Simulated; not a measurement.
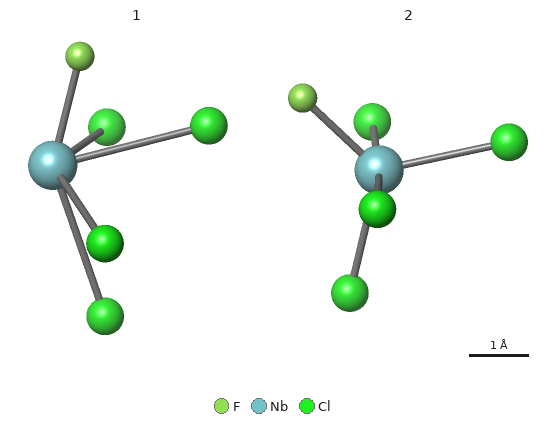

Two geometries of NbCl$_{4}$F (coarse preliminary run), drawn at one scale. One is the start of a relaxation, the other its converged end. The picture is a ball-and-stick view, seen from a free direction.

These are results of RKS PBE-D4/def2-SVP, not measurements. Settings: force threshold 0.03 eV/Å; at most 200 steps.

### Which one is relaxed?

Structure 2 is the relaxed one. The start comes from a force field. The F atom moves most after the best rigid fit: 1.11 Å. By element the largest moves are F 1.11 Å, Nb 0.94 Å, Cl 0.63 Å. Some distances before and after: Cl–Nb 2.829 → 2.284 Å, Cl–Nb 2.768 → 2.285 Å, Cl–Nb 2.721 → 2.336 Å, Cl–Nb 2.680 → 2.336 Å. Bond angles that change, for instance: F–Nb–Cl 62.6° → 122.7°, Cl–Nb–Cl 137.3° → 174.7°, Cl–Nb–Cl 84.8° → 115.0°. After 9 geometry steps the energy has fallen by 161.0 kcal/mol. The largest force component goes from 5.5 to 0.013 eV/Å.

Run time: the run behind this (6 atoms in its input) took 26 s on 4 threads of Arm Neoverse V1. The command was `dft run in.yaml --threads 4 --pin off --events-out ev --progress --plain --max-ram 11315MiB`. The host was shared, and the program was a development build.
